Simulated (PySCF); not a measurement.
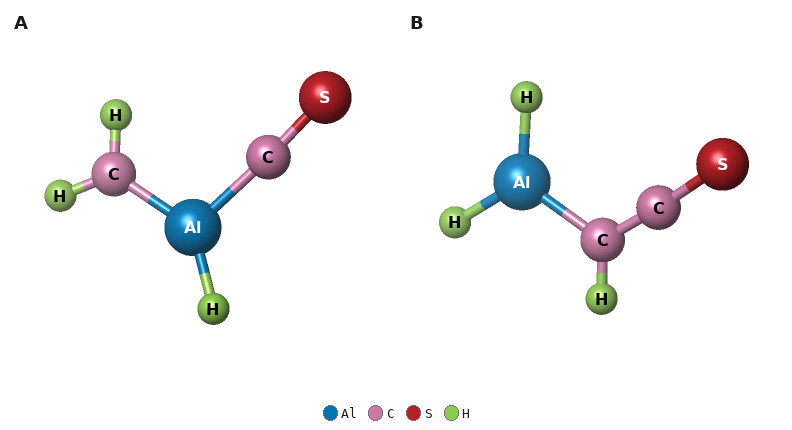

2 stationary structures of one formula. Geometries: PBE-D4/def2-SVP. Electronic energies: PBE-D4/def2-SVP (PySCF 2.14.0), without zero-point energy. No frequency run is at hand to confirm each as a minimum. Each is one conformer, not always the lowest.

Question: Which structure is the most stable?

Answer: B is lowest (Cs); A lies 182.0 kJ/mol above it (Cs).

Timing: of two timed runs behind this (inputs of 7 atoms), the shorter took 76 s of wall time and the longer 81 s, on 2 threads of Intel Xeon 6975P-C. The hosts were shared, so the times are rough.
